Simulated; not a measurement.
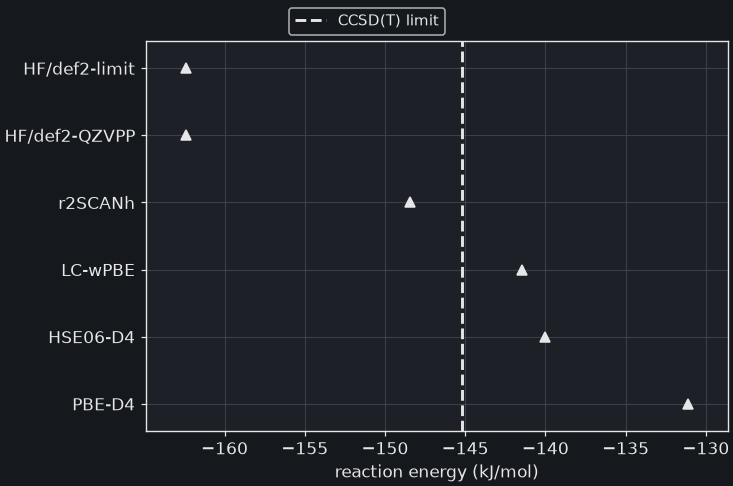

Electronic reaction energy of CH₈BNOSi (B[Si](C)(N)O) + HCl (Cl) → CH₆ClNOSi (C[Si](N)(O)Cl) + BH₃ (B) (SMILES in brackets) at several levels (functionals in def2-TZVPP unless a basis is named), isolated molecules at PBE0-D4 triple-zeta geometries, minima by their frequencies, no zero-point or thermal terms. The line is frozen-core CCSD(T) at the basis limit (MP2 extrapolated from triple and quadruple zeta, plus CCSD(T) less MP2 in a smaller set). No dispersion term is added to r2SCANh and LC-wPBE.

Question: What range do the values span, the line included?

Answer: From −162.4 kJ/mol (HF/def2-limit) to −131.1 kJ/mol (PBE-D4).

Question: Give the values.

Answer:
```tsv
level	kJ/mol	less CCSD(T) limit
HF/def2-limit	−162.4	−17.2
HF/def2-QZVPP	−162.4	−17.2
r2SCANh	−148.5	−3.3
LC-wPBE	−141.4	3.7
HSE06-D4	−140.0	5.2
PBE-D4	−131.1	14.0
CCSD(T) limit	−145.2	0.0
```
